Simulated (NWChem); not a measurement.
Single-point calculation of C$_{2}$H$_{2}$F$_{2}$ (charge −1) (part 1 of 2)

The run: single-point calculation of C$_{2}$H$_{2}$F$_{2}$, charge −1, multiplicity 2. Method and program: SCAN/plane waves, UKS, core potentials default pseudopotentials (NWChem 7.3.0).

The geometry is that of the parent species in another charge or spin state. The geometry comes from this level: GFN2-xTB.

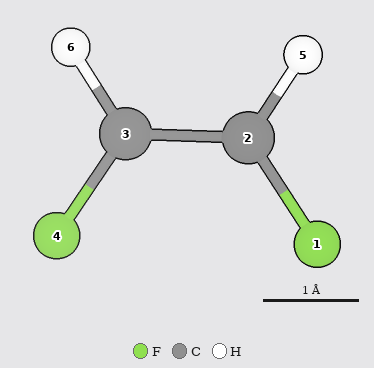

Fig. 1: The structure (ball-and-stick view, seen at a tilt; atoms are numbered from 1 in the order of the input).

## The input
```
start nw
title "C2H2F2 SCAN"
memory stack 880 mb heap 220 mb global 1100 mb
charge -1
geometry units angstroms noautosym noautoz
 F        0.192360      -0.836360      -1.520840
 C        0.405210       0.027280      -0.525710
 C       -0.327390       0.076410       0.572410
 F       -1.362570      -0.733090       0.808990
 H        1.239650       0.687180      -0.705780
 H       -0.147270       0.778580       1.370930
end
nwpw
 simulation_cell
   sc 17
   boundary_conditions aperiodic
 end
 cutoff 20
 xc scan
 mult 2
 scf
 loop 10 150
end
task pspw energy
```

Machine: 1 thread of Intel Xeon (Granite Rapids), 16 GiB of memory available, shared host.

Launched with:
```bash
nwchem nw.nw > nw.out
```

## Log
```
Northwest Computational Chemistry Package (NWChem) 7.3.0
             --------------------------------------------------------

           Job information
           ---------------

    nwchem branch   = 7.3.0
    use scalapack   = T
    input           = nw.nw
    prefix          = nw.
    data base       = ./nw.db
    status          = startup
    nproc           =        1

           Memory information
           ------------------

    heap     =     28835834 doubles =      220.0 Mbytes
    stack    =    115343359 doubles =      880.0 Mbytes
    global   =    144179200 doubles =     1100.0 Mbytes (distinct from heap & stack)
    total    =    288358393 doubles =     2200.0 Mbytes
    verify   = yes
    hardfail = no

           Directory information
           ---------------------

  0 permanent = .
  0 scratch   = .

                                NWChem Input Module
                                -------------------

                                    C2H2F2 SCAN
                                    -----------

 Scaling coordinates for geometry "geometry" by  1.889725989
 (inverse scale =  0.529177249)

                             Geometry "geometry" -> ""
                             -------------------------

 Output coordinates in angstroms (scale by  1.889725989 to convert to a.u.)

  No.       Tag          Charge          X              Y              Z
 ---- ---------------- ---------- -------------- -------------- --------------
    1 F                    9.0000     0.47275344    -0.46019906    -1.35017438
    2 C                    6.0000     0.68560344     0.40344094    -0.35504438
    3 C                    6.0000    -0.04699656     0.45257094     0.74307563
    4 F                    9.0000    -1.08217656    -0.35692906     0.97965563
    5 H                    1.0000     1.52004344     1.06334094    -0.53511438
    6 H                    1.0000     0.13312344     1.15474094     1.54159563

      Atomic Mass
      -----------

      F                 18.998400
      C                 12.000000
      H                  1.007825

 Effective nuclear repulsion energy (a.u.)     113.6076259165

            Nuclear Dipole moment (a.u.)
            ----------------------------
        X                 Y               Z
 ---------------- ---------------- ----------------
    -0.0000000000    -0.0000000000    -0.0000000000

            XYZ format geometry
            -------------------
     6
 geometry
 F                     0.47275344    -0.46019906    -1.35017438
 C                     0.68560344     0.40344094    -0.35504438
 C                    -0.04699656     0.45257094     0.74307563
 F                    -1.08217656    -0.35692906     0.97965563
 H                     1.52004344     1.06334094    -0.53511438
 H                     0.13312344     1.15474094     1.54159563

 ==============================================================================
                                internuclear distances
 ------------------------------------------------------------------------------
       center one      |      center two      | atomic units |  angstroms
 ------------------------------------------------------------------------------
    2 C                |   1 F                |     2.52224  |     1.33471
    3 C                |   2 C                |     2.49629  |     1.32098
    4 F                |   3 C                |     2.52323  |     1.33524
    5 H                |   2 C                |     2.03896  |     1.07897
    6 H                |   3 C                |     2.03803  |     1.07848
 ------------------------------------------------------------------------------
                         number of included internuclear distances:          5
 ==============================================================================

 ==============================================================================
                                 internuclear angles
 ------------------------------------------------------------------------------
        center 1       |       center 2       |       center 3       |  degrees
 ------------------------------------------------------------------------------
    1 F                |   2 C                |   3 C                |   123.74
    1 F                |   2 C                |   5 H                |   113.24
    3 C                |   2 C                |   5 H                |   123.02
    2 C                |   3 C                |   4 F                |   123.69
    2 C                |   3 C                |   6 H                |   123.17
    4 F                |   3 C                |   6 H                |   113.14
 ------------------------------------------------------------------------------
                            number of included internuclear angles:          6
 ==============================================================================

          ****************************************************
          *                                                  *
          *               NWPW PSPW Calculation              *
          *                                                  *
          * [ (Grassmann/Stiefel manifold implementation)  ] *
          *                                                  *
          *      [ NorthWest Chemistry implementation ]      *
          *                                                  *
          *            version #5.10   06/12/02              *
          *                                                  *
          *    and was based upon algorithms and code        *
          *                                                  *
          ****************************************************
          ================ input data ========================
  NWCHEM_NWPW_LIBRARY set to: <[file]
 Generating 1d pseudopotential for F

 Generated formatted_filename: ./F.vpp
  NWCHEM_NWPW_LIBRARY set to: <[file]
 Generating 1d pseudopotential for C

 Generated formatted_filename: ./C.vpp
  NWCHEM_NWPW_LIBRARY set to: <[file]
 Generating 1d pseudopotential for H

 Generated formatted_filename: ./H.vpp
 random planewave guess, initial psi:nw.movecs
 -   spin, nalpha, nbeta:                    2                   13                   12

 input psi filename:./nw.movecs

 Warning - K.S. orbitals are not orthonormal. Applying Gram-Schmidt orthonormalization.
         - exact norm=0.250000E+02 norm=0.161631E+02 corrected norm=0.250000E+02 (error=0.883690E+01)

 number of processors used:         1
 processor grid           :   1 x   1
 parallel mapping         :2d-hilbert
 parallel mapping         :  balanced
 number of threads        :         1
 parallel io              :       off

 options:
      boundary conditions  = aperiodic   (version4)
      electron spin        = unrestricted
      exchange-correlation = SCAN
      - Meta GGA Functional

 elements involved in the cluster:
      1: F   valence charge:  7.0000  lmax=  1
             comment    : Troullier-Martins pseudopotential
             pseudpotential type            :   0
             highest angular component      :   1
             local potential used           :   1
             number of non-local projections:   1
             aperiodic cutoff radius        :  1.000
             cutoff =   1.200   1.200

      2: C   valence charge:  4.0000  lmax=  2
             pseudpotential type            :   0
             highest angular component      :   2
             local potential used           :   2
             number of non-local projections:   4
             aperiodic cutoff radius        :  1.000
             cutoff =   0.800   0.850   0.850

      3: H   valence charge:  1.0000  lmax=  1
             pseudpotential type            :   0
             highest angular component      :   1
             local potential used           :   1
             number of non-local projections:   1
             aperiodic cutoff radius        :  1.000
             cutoff =   0.800   0.800

 total charge:  -1.000

 atomic composition:
     F   :    2     C   :    2     H   :    2

 number of electrons: spin up=    13 (  13 per task)  down=    12 (  12 per task) (Fourier space)
 number of orbitals : spin up=    13 (  13 per task)  down=    12 (  12 per task) (Fourier space)

 supercell:
      cell_name:  cell_default
      lattice:    a1=<  17.000   0.000   0.000 >
                  a2=<   0.000  17.000   0.000 >
                  a3=<   0.000   0.000  17.000 >
      reciprocal: b1=<   0.370   0.000   0.000 >
                  b2=<   0.000   0.370   0.000 >
                  b3=<   0.000   0.000   0.370 >
      lattice:    a=      17.000 b=     17.000 c=      17.000
                  alpha=  90.000 beta=  90.000 gamma=  90.000
                  omega=      4913.0

      density cutoff= 20.000  fft= 36x 36x 36(    10432 waves    10432 per task)
      wavefnc cutoff= 10.000  fft= 36x 36x 36(     3721 waves     3721 per task)

 technical parameters:
      time step=      5.80     fictitious mass=  400000.0
      tolerance=0.100E-06 (energy)   0.100E-06 (density)
      maximum iterations =      1500 (   10 inner    150 outer )

 Kohn-Sham scf parameters:
      Kohn-Sham algorithm  = conjugate gradient
      Kohn-Sham iterations =   5 (  1 outer)
      SCF algorithm        = Anderson density mixing
      SCF mixing type      = density
      SCF mixing parameter = 0.2500
      Kerker damping       = 0.0000

== Energy Calculation ==

          ======== Kohn-Sham scf iteration (density) =========
    iter.           Energy         DeltaE       DeltaRho        DeltaV
    ---------------------------------------------------------------------
       1  -0.14629029618E+02   -0.42031E+02    0.14097E+00    0.11628E+01
       2  -0.21376648050E+02   -0.67476E+01    0.12180E+00    0.10175E+01
       3  -0.23657038567E+02   -0.22804E+01    0.22078E+00    0.62334E+00
       4  -0.26991558915E+02   -0.33345E+01    0.30017E-01    0.33268E+00
       5  -0.33644150602E+02   -0.66526E+01    0.99459E-02    0.61026E+00
       6  -0.36293899738E+02   -0.26497E+01    0.13896E+00    0.10427E+01
       7  -0.42006473204E+02   -0.57126E+01    0.13376E+00    0.95027E+00
       8  -0.48800264081E+02   -0.67938E+01    0.36982E-01    0.14421E+01
       9  -0.51046119028E+02   -0.22459E+01    0.13028E+00    0.18444E+01
      10  -0.53381752940E+02   -0.23356E+01    0.35820E+00    0.12115E+01
      11  -0.55424224962E+02   -0.20425E+01    0.14751E+00    0.35849E+00
      12  -0.56278442145E+02   -0.85422E+00    0.14036E-01    0.12721E+00
      13  -0.56357649165E+02   -0.79207E-01    0.22155E-01    0.77339E-01
      14  -0.56397353389E+02   -0.39704E-01    0.45700E-02    0.36001E-01
      15  -0.56420402113E+02   -0.23049E-01    0.29529E-02    0.18604E-01
      16  -0.56440759821E+02   -0.20358E-01    0.77290E-03    0.91683E-02
      17  -0.56460194504E+02   -0.19435E-01    0.37635E-03    0.65733E-02
      18  -0.56460499785E+02   -0.30528E-03    0.10571E-02    0.11424E-01
      19  -0.56485200351E+02   -0.24701E-01    0.23267E-02    0.63613E-02
      20  -0.56505930599E+02   -0.20730E-01    0.16654E-03    0.20286E-02
      21  -0.56521384516E+02   -0.15454E-01    0.75598E-04    0.12101E-02
      22  -0.56530473571E+02   -0.90891E-02    0.88330E-04    0.68677E-03
      23  -0.56534958970E+02   -0.44854E-02    0.19620E-04    0.39817E-03
      24  -0.56537075441E+02   -0.21165E-02    0.99342E-05    0.25317E-03
      25  -0.56538542390E+02   -0.14669E-02    0.40961E-04    0.18410E-03
      26  -0.56540035860E+02   -0.14935E-02    0.39315E-04    0.90603E-04
      27  -0.56540914321E+02   -0.87846E-03    0.42104E-05    0.57888E-04
      28  -0.56541408560E+02   -0.49424E-03    0.76670E-05    0.43227E-04
      29  -0.56541947334E+02   -0.53877E-03    0.48084E-05    0.28913E-04
      30  -0.56542061061E+02   -0.11373E-03    0.50003E-05    0.16590E-04
      31  -0.56542149343E+02   -0.88283E-04    0.27560E-06    0.18491E-04
      32  -0.56542195006E+02   -0.45663E-04    0.11739E-05    0.16739E-04
      33  -0.56542327510E+02   -0.13250E-03    0.24811E-05    0.10565E-04
      34  -0.56542509353E+02   -0.18184E-03    0.29744E-05    0.81138E-05
      35  -0.56542678385E+02   -0.16903E-03    0.17618E-05    0.68825E-05
      36  -0.56542798309E+02   -0.11992E-03    0.33352E-06    0.43980E-05
      37  -0.56542839221E+02   -0.40912E-04    0.45912E-06    0.31391E-05
      38  -0.56542862332E+02   -0.23111E-04    0.68366E-07    0.30572E-05
      39  -0.56542872809E+02   -0.10477E-04    0.13373E-06    0.35199E-05
      40  -0.56542887894E+02   -0.15085E-04    0.14041E-06    0.25488E-05
      41  -0.56542910763E+02   -0.22868E-04    0.11026E-06    0.20642E-05
      42  -0.56542925978E+02   -0.15215E-04    0.77149E-07    0.18974E-05
      43  -0.56542941731E+02   -0.15753E-04    0.76137E-07    0.15621E-05
      44  -0.56542954473E+02   -0.12742E-04    0.55887E-07    0.12273E-05
      45  -0.56542966681E+02   -0.12209E-04    0.67433E-07    0.10253E-05
      46  -0.56542974572E+02   -0.78904E-05    0.16261E-07    0.92146E-06
      47  -0.56542984129E+02   -0.95574E-05    0.51147E-07    0.86617E-06
      48  -0.56542992113E+02   -0.79841E-05    0.43323E-07    0.70785E-06
      49  -0.56543000595E+02   -0.84820E-05    0.13654E-06    0.67996E-06
      50  -0.56543009612E+02   -0.90169E-05    0.20568E-06    0.49178E-06
      51  -0.56543021988E+02   -0.12376E-04    0.74669E-07    0.55899E-06
      52  -0.56543028888E+02   -0.69003E-05    0.23496E-07    0.35125E-06
      53  -0.56543033462E+02   -0.45734E-05    0.46968E-07    0.26054E-06
      54  -0.56543033781E+02   -0.31938E-06    0.68783E-08    0.29203E-06
      55  -0.56543036240E+02   -0.24593E-05    0.11249E-07    0.28883E-06
      56  -0.56543036312E+02   -0.71702E-07    0.34420E-07    0.20021E-06
  *** tolerance ok. iteration terminated

==  Summary Of Results  ==

 number of electrons: spin up=   13.00000  down=   12.00000 (real space)
```

Run time: the NWChem run behind this (6 atoms in its input) needed 3.7 min (wall time) on one thread of Intel Xeon 6975P-C (Granite Rapids). The machine was shared, so the time is rough.
